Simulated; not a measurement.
```yaml
atoms:
  - { symbol: C, position_ang: [-0.0642, 0.0613, -2.1766] }
  - { symbol: N, position_ang: [0.8911, -0.5664, -2.1000] }
  - { symbol: H, position_ang: [-0.9566, 0.6469, -2.2326] }
  - { symbol: F, position_ang: [0.5891, 1.0486, 1.7899] }
  - { symbol: C, position_ang: [0.0597, -0.0986, 1.3122] }
  - { symbol: F, position_ang: [-1.0842, 0.2079, 0.6459] }
  - { symbol: H, position_ang: [0.7613, -0.5513, 0.6083] }
  - { symbol: H, position_ang: [-0.1960, -0.7484, 2.1530] }
```

Geometry: PBE0-D4/def2-TZVP.

Level of theory: RKS PBE0-D4/def2-TZVPPD.

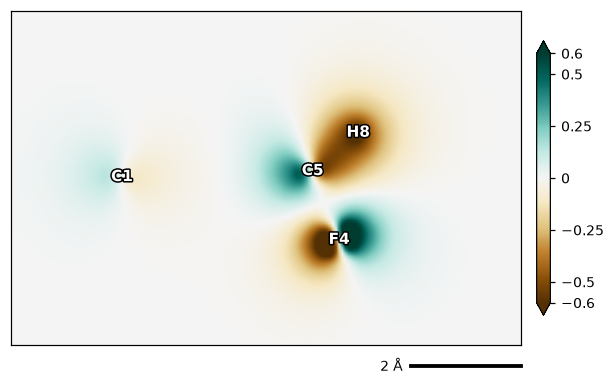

HCN···CH2F2 (SMILES C#N.FCF). The HOMO on the plane of atoms F4, C5 and H8 (values in Å⁻³ᐟ²; the overall sign is arbitrary).

Q: Where does this orbital lie, and at what energy?

A: It lies mainly on F4 (about 25 %), C5 (about 25 %), F6 (about 20 %), H7 (about 15 %) and H8 (about 15 %). Its energy is −9.95 eV.

Time and hardware: the PBE0-D4/def2-TZVPPD run behind this (8 atoms in its input) took 4.3 s of wall time on 4 threads of Arm Neoverse V1. Launch command: `dft run in.yaml --threads 4 --pin off --events-out ev --progress --plain --max-ram 9574MiB`. The host was shared with other jobs. The program was a development build.
